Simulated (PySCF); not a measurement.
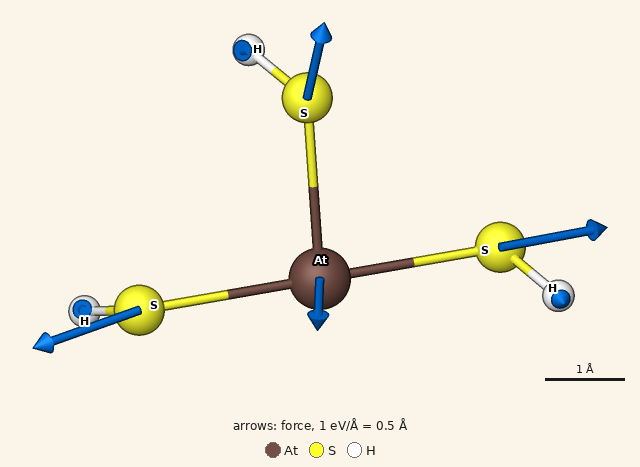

Starting geometry of H3S3At with the computed forces as blue arrows. A ball-and-stick model, seen face on.

All numbers below come from RKS PBE, At def2-SVP with ECP60, S def2-SVP, H def2-SVP; non-relativistic Hamiltonian with scalar-relativistic core potentials; density fitting in PySCF.

The input:
```
mol = gto.M(atom='''
At    -0.26054     0.00410     0.00110
S     -0.26054     0.00410     2.45210
H     -0.59704     1.25980     2.78210
S     -0.26054     0.00410    -2.44990
H     -0.59704    -1.25160    -2.77990
S      2.19046     0.00410     0.00110
H      2.52046    -1.25160    -0.33540''',
    basis={'At': 'def2-SVP', 'S': 'def2-SVP', 'H': 'def2-SVP'},
    ecp={'At': 'def2-SVP'},
    charge=0, spin=0)
mf = dft.RKS(mol, xc='PBE')
mf.grids.atom_grid = (50, 194)  # f atoms: at least (60, 302), unpruned
mf = mf.density_fit()  # At def2-universal-JKFIT, S def2-universal-JKFIT, H def2-universal-JKFIT
mf.conv_tol = 1e-08; mf.max_cycle = 55
mf.kernel(dm0)
# quasi-Newton relaxation in Cartesian coordinates to a largest gradient under 0.00045 Eh/bohr, steps kept in the point group
```

Launched with:
```bash
OMP_NUM_THREADS=2 python run.py
```

> What follows when this structure is relaxed?

It isn't relaxed: the largest force vector, on S atoms, is 3.31 eV/Å. The final displacements have little in common with the starting forces (cosine between the two patterns 0.06). The largest move after the best rigid fit is that of S6, 0.90 Å. Largest moves by element: S 0.90 Å, At 0.67 Å, H 0.65 Å. Among the contacts that change: At1–S2 2.451 → 2.681 Å, S2–H3 1.341 → 1.365 Å. Among the angles between lasting bonds that change: S2–At1–S4 180.0° → 119.7°, S4–At1–S6 90.0° → 120.6°, S2–At1–S6 90.0° → 119.7°. The energy falls by 31.2 kcal/mol in 20 geometry steps. Largest force component: 3.2 eV/Å at the start, 0.0096 eV/Å at the end.

The PySCF run behind this (7 atoms in its input) took 1.9 min on 2 threads of Arm Neoverse N1. The host was shared with other jobs.
